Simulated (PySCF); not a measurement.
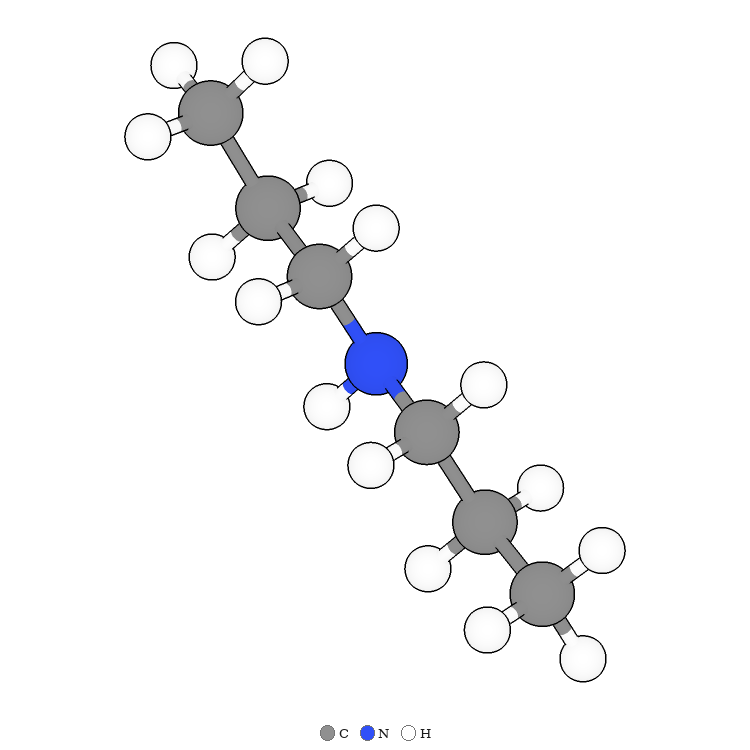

Source: calculation with PySCF.

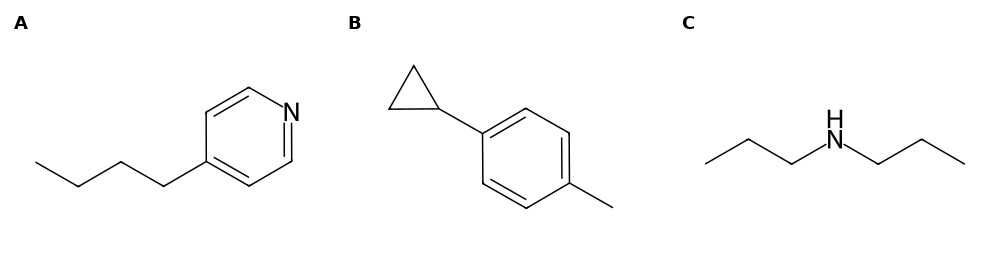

> The first picture shows one of the molecules drawn in the second. Which?

C, `CCCNCCC`.

Run times: 3 timed runs behind this (inputs of 22 to 23 atoms) needed 62 s to 2.5 min of wall time each, on one thread (processor not recorded).
